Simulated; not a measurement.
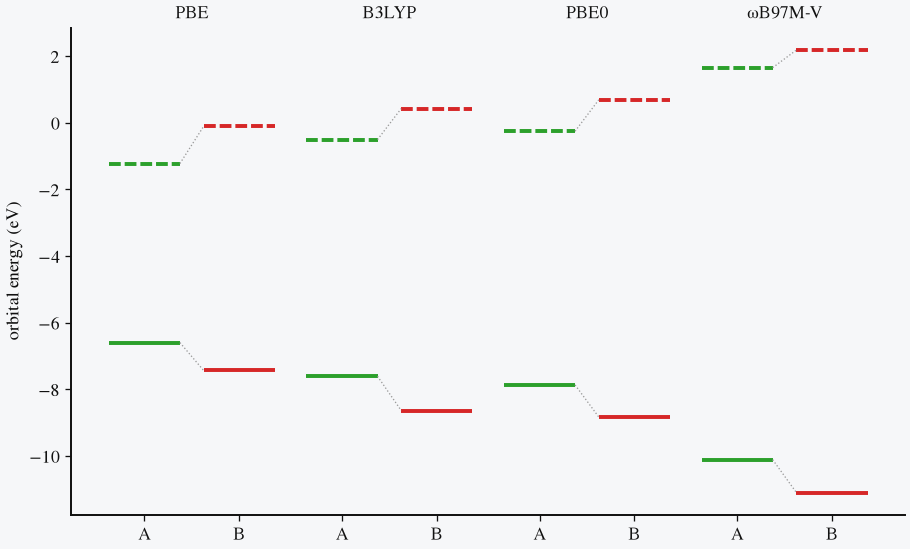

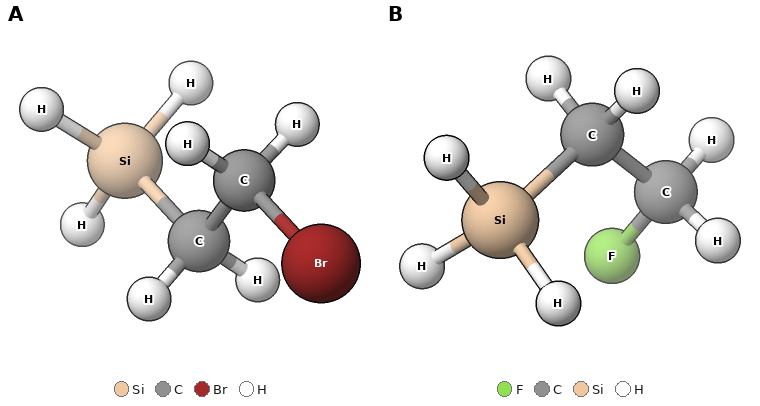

One change: A, C₂H₇BrSi (SMILES [SiH3]CCBr), becomes B, C₂H₇FSi (SMILES FCC[SiH3]). Br on C is replaced by F. HOMO (solid) and LUMO (dashed) computed in def2-TZVPP at PBE0-D4/def2-TZVP geometries, both minima by their frequencies, gas phase. Empty levels above zero depend strongly on the basis.

What does the change do to HOMO and LUMO?

PBE: the HOMO falls by 0.84 eV, the LUMO rises by 1.12 eV, and the separation goes from 5.37 to 7.33 eV. B3LYP: the HOMO falls by 1.03 eV, the LUMO rises by 0.93 eV, and the separation goes from 7.10 to 9.06 eV. PBE0: the HOMO falls by 0.96 eV, the LUMO rises by 0.94 eV, and the separation goes from 7.62 to 9.52 eV. ωB97M-V: the HOMO falls by 0.99 eV, the LUMO rises by 0.53 eV, and the separation goes from 11.77 to 13.28 eV.

Do the functionals agree on the effect?

They agree on the direction for both levels; the HOMO shift lies between −1.03 and −0.84 eV and the LUMO shift between 0.53 and 1.12 eV, while the separations themselves differ by up to 6.4 eV between functionals.

Known limits of this run: one conformer of each flexible molecule.
